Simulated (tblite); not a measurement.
## Run report: C4H6ClSi2, geometry relaxation (part 1 of 2)

The run: geometry relaxation of C4H6ClSi2, multiplicity 2. Method and program: GFN2-xTB geometry optimisation, gas phase (tblite 0.8.0).

It belongs to a series of runs on one base structure; here: H added to sp C.

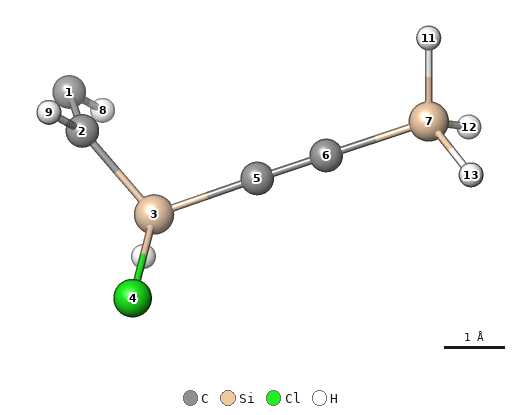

The structure as given in the input (ball-and-stick view, seen at a tilt; atoms are numbered from 1 in the order of the input). Bond lengths as drawn: Cl–Si 2.09 Å, C–C 1.22 to 1.34 Å, C–H 1.06 to 1.09 Å, C–Si 1.81 to 1.84 Å and H–Si 1.45 to 1.49 Å.

### Input
```
{"job": {"kind": "relax", "xc": "GFN2-xTB", "basis": "xTB"}, "charge": 0, "multiplicity": 2}
C      2.696900     1.581600     0.623800
C      2.381800     1.114200    -0.588700
Si     1.588500    -0.540900    -0.693600
Cl     1.912100    -1.482100    -2.534900
C     -0.219500    -0.431400    -0.411700
C     -1.422700    -0.375200    -0.224600
Si    -3.214100    -0.291900     0.048200
H      2.446900     0.975500     1.490200
H      2.639700     1.719200    -1.424700
H      2.220900    -1.387100     0.348100
H     -3.635900     1.092600     0.000300
H     -3.520100    -0.808500     1.408100
H     -3.878800    -1.165500    -0.919400
```

The first line tells a small driver script what to run in tblite; the rest is the geometry in Å.

Machine: 1 CPU thread, shared host.

Launched with:
```bash
OMP_NUM_THREADS=1 python <driver script> task.json out
```

### What the program printed
```
step      E/eV     max force
  0    -529.55876    3.505
  1    -529.67128    3.548
  2    -529.76078    2.103
  3    -529.78193    1.749
  4    -529.81152    0.543
  5    -529.82184    0.442
  6    -529.83540    0.433
  7    -529.84420    0.370
  8    -529.85314    0.297
  9    -529.86203    0.351
 10    -529.87415    0.497
 11    -529.88909    0.517
 12    -529.90206    0.373
 13    -529.90921    0.176
 14    -529.91320    0.149
 15    -529.91679    0.239
 16    -529.92053    0.245
 17    -529.92418    0.167
 18    -529.92727    0.139
 19    -529.92963    0.178
 20    -529.93182    0.177
 21    -529.93383    0.152
 22    -529.93531    0.086
 23    -529.93623    0.065
 24    -529.93680    0.077
 25    -529.93730    0.073
 26    -529.93784    0.055
 27    -529.93834    0.053
 28    -529.93864    0.038
 29    -529.93884    0.038
 30    -529.93902    0.038
 31    -529.93925    0.038
 32    -529.93951    0.044
 33    -529.93970    0.036
 34    -529.93984    0.029
 35    -529.93995    0.024
 36    -529.94004    0.023
 37    -529.94011    0.021
 38    -529.94017    0.017
 39    -529.94025    0.022
 40    -529.94036    0.028
 41    -529.94049    0.029
 42    -529.94059    0.021
 43    -529.94066    0.019
 44    -529.94073    0.028
 45    -529.94084    0.038
 46    -529.94095    0.036
 47    -529.94102    0.020
 48    -529.94105    0.009
```

### Trajectory as extended XYZ (Å, eV, eV/Å), 36 of the 49 frames kept, from step=0 to step=48
```
13
Properties=species:S:1:pos:R:3:forces:R:3 step=0 energy=-529.55876
C     2.6969    1.5816    0.6238   -1.0150  -1.7310  -1.6320
C     2.3818    1.1142   -0.5887    1.3030   2.2950   2.3060
Si    1.5885   -0.5409   -0.6936    0.0310  -1.9140  -0.5680
Cl    1.9121   -1.4821   -2.5349   -0.1050   0.4240   0.6120
C    -0.2195   -0.4314   -0.4117   -1.0090   0.0600   0.1260
C    -1.4227   -0.3752   -0.2246    1.6460  -0.0570  -0.2670
Si   -3.2141   -0.2919    0.0482   -1.0570  -0.4130   0.6520
H     2.4469    0.9755    1.4902    0.3560   0.7270   0.2360
H     2.6397    1.7192   -1.4247   -0.0310   0.1030  -0.7060
H     2.2209   -1.3871    0.3481   -0.1940   0.0500  -0.2620
H    -3.6359    1.0926    0.0003   -0.0790   0.2940  -0.1430
H    -3.5201   -0.8085    1.4081    0.1450   0.0820  -0.2560
H    -3.8788   -1.1655   -0.9194    0.0100   0.0800  -0.0960
13
Properties=species:S:1:pos:R:3:forces:R:3 step=1 energy=-529.67128
C     2.6824    1.5568    0.6005    0.1680   0.0970   2.6190
C     2.4005    1.1469   -0.5558   -0.1840  -0.1510  -2.2900
Si    1.5889   -0.5682   -0.7017   -0.1280  -0.7530  -0.4020
Cl    1.9106   -1.4760   -2.5262   -0.0590   0.2750   0.3700
C    -0.2339   -0.4305   -0.4099    3.4960  -0.1890  -0.5720
C    -1.3992   -0.3760   -0.2284   -3.4050   0.1710   0.5280
Si   -3.2292   -0.2979    0.0575   -0.0080  -0.1710   0.2670
H     2.4519    0.9859    1.4936    0.3140   0.6490   0.1840
H     2.6393    1.7206   -1.4348   -0.0860  -0.0550  -0.2990
H     2.2181   -1.3864    0.3443   -0.1020  -0.0630  -0.1390
H    -3.6370    1.0968   -0.0018   -0.0580   0.1660  -0.1250
H    -3.5181   -0.8073    1.4044    0.0770  -0.0120  -0.0180
H    -3.8787   -1.1643   -0.9208   -0.0270   0.0350  -0.1220
13
Properties=species:S:1:pos:R:3:forces:R:3 step=3 energy=-529.78193
C     2.6796    1.5498    0.6349   -0.2740  -0.2310  -1.7120
C     2.4039    1.1547   -0.5823    0.1850   0.0380   1.5050
Si    1.5923   -0.5921   -0.7138    0.1180   0.0630  -0.1140
Cl    1.9091   -1.4683   -2.5162    0.0070   0.0690   0.0050
C    -0.2189   -0.4318   -0.4131    0.3360  -0.0720  -0.0900
C    -1.4105   -0.3751   -0.2267   -0.4170   0.0220   0.0740
Si   -3.2385   -0.3023    0.0663    0.0560   0.0430   0.0190
H     2.4598    1.0015    1.5047    0.0300  -0.0090   0.9140
H     2.6379    1.7218   -1.4476    0.0530   0.2460  -0.5340
H     2.2152   -1.3884    0.3402   -0.0300  -0.1580  -0.0430
H    -3.6388    1.1015   -0.0054   -0.0430   0.0330  -0.0980
H    -3.5159   -0.8078    1.4043    0.0160  -0.0810   0.1640
H    -3.8795   -1.1631   -0.9243   -0.0370   0.0370  -0.0910
13
Properties=species:S:1:pos:R:3:forces:R:3 step=4 energy=-529.81152
C     2.6778    1.5486    0.6244   -0.1500  -0.1720  -0.2060
C     2.4046    1.1534   -0.5736    0.0800   0.0110   0.1090
Si    1.5944   -0.5924   -0.7159    0.0250   0.0010  -0.0620
Cl    1.9091   -1.4672   -2.5155    0.0170   0.0530  -0.0340
C    -0.2183   -0.4325   -0.4136    0.1560  -0.0620  -0.0610
C    -1.4122   -0.3750   -0.2264   -0.1540   0.0100   0.0330
Si   -3.2385   -0.3019    0.0669    0.0100   0.0250   0.0280
H     2.4607    1.0026    1.5149    0.1430   0.2730   0.4470
H     2.6383    1.7243   -1.4537   -0.0470  -0.0020  -0.1700
H     2.2148   -1.3902    0.3396   -0.0320  -0.1470  -0.0540
H    -3.6394    1.1021   -0.0067   -0.0420   0.0260  -0.0940
H    -3.5156   -0.8087    1.4062    0.0200  -0.0680   0.1340
H    -3.8800   -1.1627   -0.9255   -0.0270   0.0500  -0.0710
13
Properties=species:S:1:pos:R:3:forces:R:3 step=5 energy=-529.82184
C     2.6743    1.5444    0.6223   -0.0750  -0.0770   0.2060
C     2.4067    1.1542   -0.5729    0.0060  -0.0790  -0.2550
Si    1.5962   -0.5953   -0.7190   -0.0220   0.0510   0.0160
Cl    1.9092   -1.4650   -2.5149    0.0320   0.0150  -0.1090
C    -0.2174   -0.4337   -0.4147    0.0030  -0.0550  -0.0370
C    -1.4129   -0.3748   -0.2261    0.0140   0.0010   0.0080
Si   -3.2398   -0.3018    0.0687    0.0170   0.0210   0.0150
H     2.4644    1.0097    1.5269    0.1570   0.3230   0.2570
H     2.6374    1.7250   -1.4598   -0.0690  -0.0730  -0.0200
H     2.2138   -1.3936    0.3379   -0.0290  -0.1400  -0.0590
H    -3.6405    1.1032   -0.0092   -0.0380   0.0040  -0.0840
H    -3.5150   -0.8103    1.4091    0.0200  -0.0550   0.1060
H    -3.8807   -1.1615   -0.9275   -0.0160   0.0640  -0.0440
13
Properties=species:S:1:pos:R:3:forces:R:3 step=7 energy=-529.84420
C     2.6612    1.5304    0.6240    0.0330   0.0940   0.3140
C     2.4118    1.1506   -0.5785   -0.0710  -0.1380  -0.1810
Si    1.5992   -0.5999   -0.7250   -0.0840   0.0450   0.0970
Cl    1.9117   -1.4590   -2.5209    0.0420  -0.0280  -0.1870
C    -0.2166   -0.4402   -0.4192   -0.1170  -0.0370  -0.0100
C    -1.4127   -0.3745   -0.2251    0.1090  -0.0110  -0.0050
Si   -3.2421   -0.3010    0.0744    0.0360  -0.0160   0.0140
H     2.4830    1.0467    1.5713    0.1230   0.3050  -0.1700
H     2.6313    1.7230   -1.4762   -0.0700  -0.1590   0.2520
H     2.2092   -1.4105    0.3296   -0.0340  -0.1000  -0.0820
H    -3.6456    1.1058   -0.0203   -0.0190  -0.0590  -0.0420
H    -3.5117   -0.8169    1.4215    0.0340   0.0100  -0.0370
H    -3.8831   -1.1542   -0.9345    0.0180   0.0940   0.0370
13
Properties=species:S:1:pos:R:3:forces:R:3 step=8 energy=-529.85314
C     2.6554    1.5261    0.6267    0.0720   0.1750   0.0580
C     2.4128    1.1454   -0.5801   -0.0750  -0.1080   0.1090
Si    1.5982   -0.5997   -0.7249   -0.0540  -0.0680   0.0060
Cl    1.9141   -1.4571   -2.5291    0.0240   0.0100  -0.1050
C    -0.2173   -0.4443   -0.4220   -0.0790  -0.0270  -0.0100
C    -1.4120   -0.3746   -0.2243    0.0400  -0.0120   0.0060
Si   -3.2415   -0.3008    0.0771    0.0250  -0.0210   0.0210
H     2.4946    1.0713    1.5884    0.0780   0.2150  -0.1890
H     2.6269    1.7182   -1.4775   -0.0450  -0.1320   0.2460
H     2.2062   -1.4212    0.3236   -0.0380  -0.0810  -0.0870
H    -3.6485    1.1053   -0.0266   -0.0090  -0.0710  -0.0200
H    -3.5093   -0.8198    1.4264    0.0390   0.0340  -0.0880
H    -3.8838   -1.1482   -0.9368    0.0230   0.0850   0.0530
13
Properties=species:S:1:pos:R:3:forces:R:3 step=10 energy=-529.87415
C     2.6482    1.5307    0.6311    0.1370   0.2830  -0.3330
C     2.4093    1.1258   -0.5712   -0.0700  -0.0130   0.4920
Si    1.5924   -0.6058   -0.7265    0.0210  -0.3040  -0.1960
Cl    1.9208   -1.4512   -2.5537   -0.0220   0.1090   0.0940
C    -0.2213   -0.4559   -0.4295    0.0610  -0.0170  -0.0230
C    -1.4115   -0.3755   -0.2215   -0.1120  -0.0100   0.0280
Si   -3.2378   -0.3011    0.0840   -0.0150   0.0130   0.0010
H     2.5258    1.1412    1.6166   -0.0080   0.0220  -0.0230
H     2.6137    1.6983   -1.4636    0.0080  -0.0310   0.0560
H     2.1966   -1.4520    0.3038   -0.0320  -0.0670  -0.0650
H    -3.6555    1.0989   -0.0421    0.0040  -0.0340   0.0290
H    -3.5012   -0.8240    1.4318    0.0300   0.0440  -0.0850
H    -3.8839   -1.1290   -0.9383    0.0000   0.0030   0.0250
13
Properties=species:S:1:pos:R:3:forces:R:3 step=11 energy=-529.88909
C     2.6475    1.5439    0.6328    0.1460   0.2550  -0.3370
C     2.4034    1.1086   -0.5565   -0.0590   0.0570   0.5100
Si    1.5875   -0.6188   -0.7321    0.0510  -0.3310  -0.2290
Cl    1.9258   -1.4438   -2.5720   -0.0400   0.1390   0.1530
C    -0.2247   -0.4657   -0.4359    0.1000  -0.0190  -0.0290
C    -1.4121   -0.3767   -0.2188   -0.1200  -0.0120   0.0240
Si   -3.2352   -0.3010    0.0894   -0.0340   0.0470  -0.0380
H     2.5512    1.1994    1.6350   -0.0360  -0.0370   0.0300
H     2.6028    1.6799   -1.4480    0.0200   0.0020  -0.0710
H     2.1881   -1.4786    0.2859   -0.0170  -0.0840  -0.0300
H    -3.6610    1.0925   -0.0536    0.0060   0.0250   0.0620
H    -3.4938   -0.8259    1.4332    0.0110   0.0300  -0.0300
H    -3.8839   -1.1132   -0.9383   -0.0280  -0.0730  -0.0150
13
Properties=species:S:1:pos:R:3:forces:R:3 step=12 energy=-529.90206
C     2.6507    1.5626    0.6341    0.1250   0.1710  -0.2330
C     2.3956    1.0925   -0.5371   -0.0420   0.1070   0.3550
Si    1.5831   -0.6378   -0.7411    0.0610  -0.2090  -0.1460
Cl    1.9299   -1.4343   -2.5876   -0.0380   0.1310   0.1250
C    -0.2277   -0.4755   -0.4425    0.0840  -0.0280  -0.0290
C    -1.4129   -0.3782   -0.2160   -0.0570  -0.0160   0.0040
Si   -3.2334   -0.3000    0.0937   -0.0360   0.0640  -0.0770
H     2.5753    1.2561    1.6496   -0.0470  -0.0530   0.0510
H     2.5923    1.6608   -1.4320    0.0050  -0.0190  -0.1280
H     2.1795   -1.5061    0.2678    0.0040  -0.1160   0.0080
H    -3.6661    1.0866   -0.0631    0.0030   0.0930   0.0880
H    -3.4863   -0.8269    1.4335   -0.0110   0.0120   0.0310
H    -3.8843   -1.0994   -0.9384   -0.0520  -0.1380  -0.0500
13
Properties=species:S:1:pos:R:3:forces:R:3 step=14 energy=-529.91320
C     2.6618    1.5879    0.6337    0.0660   0.0490   0.0460
C     2.3859    1.0848   -0.5144   -0.0190   0.0720  -0.0610
Si    1.5818   -0.6600   -0.7514    0.0380   0.0680   0.1240
Cl    1.9315   -1.4215   -2.5952   -0.0030   0.0680  -0.0340
C    -0.2286   -0.4840   -0.4483    0.0240  -0.0410  -0.0180
C    -1.4129   -0.3805   -0.2146    0.0260  -0.0180  -0.0300
Si   -3.2338   -0.2969    0.0925   -0.0260   0.0150  -0.0670
H     2.5905    1.2958    1.6559   -0.0250  -0.0050   0.0260
H     2.5839    1.6426   -1.4211   -0.0390  -0.0900  -0.0740
H     2.1735   -1.5323    0.2549    0.0160  -0.1300   0.0180
H    -3.6695    1.0871   -0.0646    0.0000   0.1210   0.0870
H    -3.4815   -0.8260    1.4334   -0.0180   0.0200   0.0160
H    -3.8870   -1.0966   -0.9399   -0.0400  -0.1280  -0.0330
13
Properties=species:S:1:pos:R:3:forces:R:3 step=15 energy=-529.91679
C     2.6683    1.5967    0.6330    0.0240  -0.0120   0.1360
C     2.3828    1.0873   -0.5093    0.0020   0.0400  -0.1630
Si    1.5833   -0.6639   -0.7508    0.0300   0.1290   0.1990
Cl    1.9309   -1.4163   -2.5951    0.0110   0.0530  -0.0730
C    -0.2276   -0.4863   -0.4495   -0.0200  -0.0400  -0.0040
C    -1.4122   -0.3816   -0.2154    0.0390  -0.0180  -0.0420
Si   -3.2351   -0.2953    0.0890   -0.0230  -0.0100  -0.0410
H     2.5900    1.2979    1.6550   -0.0040   0.0340  -0.0170
H     2.5820    1.6371   -1.4220   -0.0500  -0.0960  -0.0430
H     2.1735   -1.5401    0.2543    0.0120  -0.1130   0.0050
H    -3.6696    1.0918   -0.0603    0.0080   0.0790   0.0740
H    -3.4817   -0.8246    1.4333   -0.0110   0.0360  -0.0310
H    -3.8890   -1.1023   -0.9413   -0.0170  -0.0820   0.0010
13
Properties=species:S:1:pos:R:3:forces:R:3 step=16 energy=-529.92053
C     2.6749    1.6050    0.6328   -0.0270  -0.0770   0.1780
C     2.3800    1.0908   -0.5053    0.0290   0.0080  -0.1750
Si    1.5859   -0.6656   -0.7467    0.0220   0.1330   0.2050
Cl    1.9305   -1.4094   -2.5963    0.0150   0.0590  -0.0580
C    -0.2265   -0.4897   -0.4511   -0.0580  -0.0320   0.0160
C    -1.4114   -0.3831   -0.2170    0.0300  -0.0160  -0.0510
Si   -3.2369   -0.2937    0.0846   -0.0160  -0.0220  -0.0180
H     2.5897    1.3015    1.6556    0.0180   0.0720  -0.0810
H     2.5790    1.6298   -1.4248   -0.0500  -0.0770  -0.0230
H     2.1737   -1.5510    0.2535    0.0080  -0.0840  -0.0100
H    -3.6696    1.0983   -0.0545    0.0220   0.0120   0.0580
H    -3.4820   -0.8226    1.4329   -0.0030   0.0510  -0.0800
H    -3.8915   -1.1098   -0.9428    0.0100  -0.0260   0.0400
13
Properties=species:S:1:pos:R:3:forces:R:3 step=18 energy=-529.92727
C     2.6828    1.6159    0.6357   -0.0720  -0.0850   0.0080
C     2.3770    1.0945   -0.4982    0.0550  -0.0540  -0.0240
Si    1.5910   -0.6659   -0.7315   -0.0150   0.0070   0.0530
Cl    1.9316   -1.3899   -2.6036    0.0030   0.1120   0.0830
C    -0.2264   -0.5004   -0.4548   -0.0460  -0.0100   0.0510
C    -1.4112   -0.3869   -0.2221   -0.0300  -0.0120  -0.0540
Si   -3.2403   -0.2914    0.0770    0.0190  -0.0020  -0.0090
H     2.5972    1.3272    1.6619    0.0250   0.0530  -0.0730
H     2.5683    1.6094   -1.4314   -0.0160   0.0070  -0.0090
H     2.1722   -1.5830    0.2470    0.0020  -0.0190  -0.0270
H    -3.6696    1.1089   -0.0441    0.0460  -0.0920   0.0280
H    -3.4811   -0.8170    1.4290   -0.0010   0.0520  -0.1000
H    -3.8958   -1.1207   -0.9439    0.0320   0.0430   0.0740
13
Properties=species:S:1:pos:R:3:forces:R:3 step=19 energy=-529.92963
C     2.6828    1.6179    0.6371   -0.0550  -0.0360  -0.0980
C     2.3771    1.0926   -0.4952    0.0420  -0.0710   0.0360
Si    1.5919   -0.6669   -0.7251   -0.0360  -0.0530  -0.0140
Cl    1.9328   -1.3794   -2.6066   -0.0030   0.1250   0.1260
C    -0.2276   -0.5058   -0.4557   -0.0040  -0.0030   0.0560
C    -1.4121   -0.3887   -0.2249   -0.0490  -0.0100  -0.0500
Si   -3.2408   -0.2906    0.0749    0.0340   0.0110  -0.0170
H     2.6038    1.3452    1.6658    0.0130   0.0150  -0.0170
H     2.5626    1.6002   -1.4328    0.0030   0.0360  -0.0090
H     2.1706   -1.5982    0.2418    0.0010   0.0010  -0.0230
H    -3.6693    1.1097   -0.0414    0.0430  -0.0840   0.0170
H    -3.4799   -0.8141    1.4257   -0.0080   0.0340  -0.0620
H    -3.8965   -1.1214   -0.9426    0.0190   0.0360   0.0540
13
Properties=species:S:1:pos:R:3:forces:R:3 step=21 energy=-529.93383
C     2.6809    1.6221    0.6365   -0.0070   0.0410  -0.1460
C     2.3784    1.0833   -0.4892   -0.0050  -0.0670   0.0360
Si    1.5904   -0.6735   -0.7150   -0.0400  -0.0780  -0.0420
Cl    1.9351   -1.3530   -2.6060    0.0010   0.0970   0.0840
C    -0.2302   -0.5159   -0.4542    0.0580   0.0040   0.0550
C    -1.4154   -0.3925   -0.2329   -0.0270  -0.0080  -0.0380
Si   -3.2394   -0.2890    0.0705    0.0300   0.0040  -0.0150
H     2.6180    1.3816    1.6714   -0.0050  -0.0360   0.0400
H     2.5522    1.5845   -1.4332    0.0220   0.0360   0.0070
H     2.1673   -1.6264    0.2302    0.0040   0.0140   0.0040
H    -3.6666    1.1067   -0.0364    0.0170   0.0150  -0.0080
H    -3.4778   -0.8075    1.4170   -0.0190  -0.0110   0.0440
H    -3.8972   -1.1200   -0.9378   -0.0280  -0.0110  -0.0220
13
Properties=species:S:1:pos:R:3:forces:R:3 step=22 energy=-529.93531
C     2.6807    1.6250    0.6340    0.0030   0.0400  -0.0760
C     2.3786    1.0786   -0.4875   -0.0200  -0.0470  -0.0020
Si    1.5890   -0.6776   -0.7113   -0.0190  -0.0440  -0.0080
Cl    1.9357   -1.3401   -2.6024    0.0100   0.0640   0.0130
C    -0.2305   -0.5192   -0.4515    0.0500   0.0030   0.0520
C    -1.4166   -0.3943   -0.2375   -0.0030  -0.0070  -0.0300
Si   -3.2383   -0.2882    0.0678    0.0060  -0.0110   0.0020
H     2.6217    1.3917    1.6717   -0.0040  -0.0310   0.0080
H     2.5492    1.5797   -1.4333    0.0200   0.0140   0.0180
H     2.1667   -1.6358    0.2267    0.0060   0.0100   0.0200
H    -3.6645    1.1061   -0.0335    0.0070   0.0510  -0.0210
H    -3.4780   -0.8046    1.4139   -0.0170  -0.0230   0.0660
H    -3.8980   -1.1209   -0.9360   -0.0390  -0.0190  -0.0430
13
Properties=species:S:1:pos:R:3:forces:R:3 step=23 energy=-529.93623
C     2.6814    1.6272    0.6311    0.0010   0.0250  -0.0380
C     2.3787    1.0765   -0.4879   -0.0200  -0.0250  -0.0320
Si    1.5882   -0.6797   -0.7084    0.0060  -0.0060   0.0240
Cl    1.9357   -1.3315   -2.5981    0.0190   0.0360  -0.0480
C    -0.2298   -0.5201   -0.4480    0.0240   0.0020   0.0500
C    -1.4172   -0.3955   -0.2413    0.0080  -0.0070  -0.0220
Si   -3.2378   -0.2880    0.0654   -0.0190  -0.0190   0.0190
H     2.6210    1.3907    1.6684    0.0010  -0.0200   0.0110
H     2.5489    1.5786   -1.4337    0.0130  -0.0070   0.0190
H     2.1674   -1.6386    0.2268    0.0090   0.0020   0.0310
H    -3.6624    1.1072   -0.0304    0.0060   0.0490  -0.0320
H    -3.4792   -0.8027    1.4124   -0.0100  -0.0240   0.0600
H    -3.8992   -1.1235   -0.9354   -0.0360  -0.0070  -0.0420
13
Properties=species:S:1:pos:R:3:forces:R:3 step=25 energy=-529.93730
C     2.6820    1.6294    0.6266   -0.0110  -0.0170   0.0340
C     2.3781    1.0744   -0.4904   -0.0010   0.0150  -0.0190
Si    1.5885   -0.6810   -0.7040    0.0290   0.0130   0.0210
Cl    1.9365   -1.3219   -2.5955    0.0190   0.0160  -0.0690
C    -0.2279   -0.5202   -0.4413   -0.0220  -0.0010   0.0420
C    -1.4176   -0.3970   -0.2462   -0.0050  -0.0080   0.0000
Si   -3.2387   -0.2886    0.0638   -0.0360  -0.0120   0.0240
H     2.6185    1.3847    1.6637    0.0090   0.0070  -0.0310
H     2.5501    1.5784   -1.4345    0.0040  -0.0220  -0.0050
H     2.1692   -1.6392    0.2301    0.0120  -0.0040   0.0350
H    -3.6594    1.1109   -0.0287    0.0160  -0.0060  -0.0360
H    -3.4813   -0.8021    1.4140    0.0020  -0.0100   0.0120
H    -3.9023   -1.1272   -0.9369   -0.0150   0.0280  -0.0080
```

Time and hardware: the GFN2-xTB geometry optimisation behind this (13 atoms in its input) needed 0.32 s (wall time) on one thread of Arm Neoverse V2, with a peak memory of 0.18 GiB. The machine was shared with other jobs.
